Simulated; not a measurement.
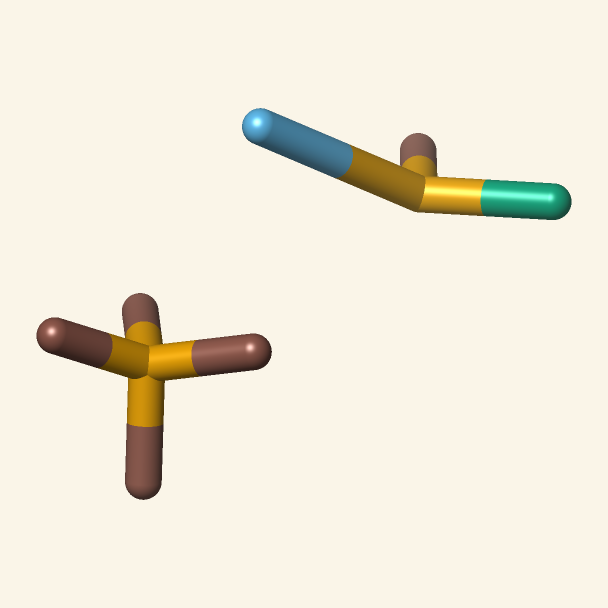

The picture shows a molecular structure as a stick model. Colours: carbon orange, aluminium blue, fluorine teal, hydrogen brown.

Charge +1, singlet. The computed structure is the end point of a PBE-D4/def2-SVP optimisation. No frequency run is at hand to confirm it as a minimum.

What does the picture show?

It has 9 atoms: 2 carbon, 5 hydrogen, 1 aluminium and 1 fluorine (C₂H₅AlF⁺). Judged by distances it falls into 2 fragments: CH4, CHAlF. The point group is C1. Coordination, clear cases only: 1 C tetrahedral.

The run behind this (9 atoms in its input) took 44 s of wall time on 2 threads of Arm Neoverse V2. The host was shared, and the program was a development build.
